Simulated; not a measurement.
**Na3Nb2O: from a guess to a relaxed structure**

The task: take a trial cell of Na3Nb2O to zero force and stress.

Computed with an electronic-structure code (DFT PBE, scalar-relativistic, plane waves, PAW, unless a step's input says otherwise).

1 further run of the same task is left out (set aside as unsound or not needed).

## 1. The system as given

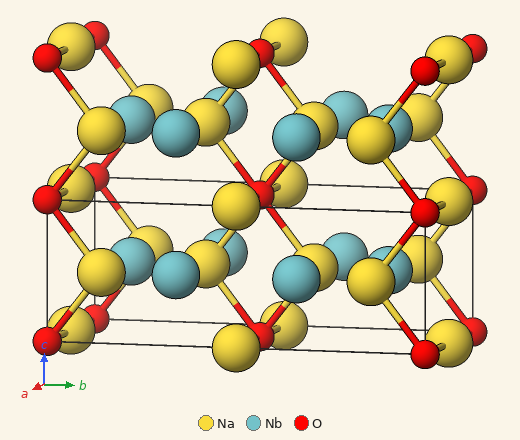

Start, viewed slightly off an axis; sodium yellow, niobium teal, oxygen red. 1×1×2 cells are drawn. Atoms on the faces are drawn again on the opposite ones. The cell drawn here is the conventional one.

Coordinates:

```cif
data_structure
_symmetry_space_group_name_H-M 'P 1'
_symmetry_Int_Tables_number 1
_cell_length_a 5.7532
_cell_length_b 5.7532
_cell_length_c 3.8081
_cell_angle_alpha 90.000
_cell_angle_beta 90.000
_cell_angle_gamma 130.111
_cell_volume 96.40
loop_
_atom_site_label
_atom_site_type_symbol
_atom_site_fract_x
_atom_site_fract_y
_atom_site_fract_z
_atom_site_occupancy
Na1 Na 0.50000 0.50000 0.00000 1
Na2 Na 0.85690 0.14310 0.50000 1
Na3 Na 0.14310 0.85690 0.50000 1
Nb1 Nb 0.65950 0.34050 0.50000 1
Nb2 Nb 0.34050 0.65950 0.50000 1
O1 O 0.00000 0.00000 0.00000 1
```

A structure generator made this guess: species swapped into a database cell of Li2PrO3 (Cmmm, No. 65), with Nb on the Li sites, O on the Pr sites and Na on the O sites. Its size is a rough estimate.

## 2. A first look at the guess

File input.yaml:

```yaml
crystal:
  lattice:
    - [2.42637053, -5.21656032, 0.0]
    - [2.42637053, 5.21656032, 0.0]
    - [0.0, 0.0, 3.80808854]
  atoms:
    - { symbol: Na, position: [0.5, 0.5, 0.0] }
    - { symbol: Na, position: [0.85689999, 0.14310001, 0.5] }
    - { symbol: Na, position: [0.14310001, 0.85689999, 0.5] }
    - { symbol: Nb, position: [0.6595, 0.3405, 0.5] }
    - { symbol: Nb, position: [0.3405, 0.6595, 0.5] }
    - { symbol: O, position: [0.0, 0.0, 0.0] }
basis:
  ecutwfc: 420
kpoints:
  mp_grid: { grid: [4, 4, 4] }
hamiltonian:
  xc: pbe
scf:
  occupations: { method: gaussian, width: 0.1 }
  lower_state_search: "off"
output:
  forces: true
  stress: true
  eigenvalues: true
```

Run with:

```sh
$ dft run input.yaml --threads 1 --pin off --max-ram 2560MiB --backend cpu --events-out ev --progress --plain --runs-dir out
```

What it wrote (excerpt; [...] marks lines left out):

```text
[...]
SCF converged after 8 iterations
Free energy (F): -14114.898968 eV
[...]
E sigma→0 (E₀):  -14114.883861 eV
Entropy (-TS):   -0.030213 eV (-5.035 meV/atom)
Fermi energy:    9.936729 eV
[...]
--- Forces (eV/Å), atoms counted from 1 ---
  atom   1  Na    -0.00000000     0.00000000     0.00000000
  atom   2  Na     0.00000000    -7.29789912     0.00000000
  atom   3  Na     0.00000000     7.29789912     0.00000000
  atom   4  Nb     0.00000000     2.06252328     0.00000000
  atom   5  Nb     0.00000000    -2.06252328     0.00000000
  atom   6  O     -0.00000000     0.00000000     0.00000000
[...]
--- Stress (GPa, compression-positive) ---
       27.158771       0.000000       0.000000
        0.000000      43.445539       0.000000
        0.000000       0.000000       2.002077
  P = ⅓ Tr σ = 24.2021 GPa (242.021 kbar)
--- Band table (eV; the first three rows and the last of 21) ---
[...]
```

Wall time 4.1 s (1 thread of Intel Xeon Platinum 8259CL at 2.50GHz (Skylake/Cascade Lake), shared host); peak memory 0.43 GiB.

Read-out: pressure 24.2 GPa, largest force 7.30 eV/Å, gap on this mesh none (metal). A guess like this is first relaxed loosely on the coarse mesh.

[end of part 1 of 4]
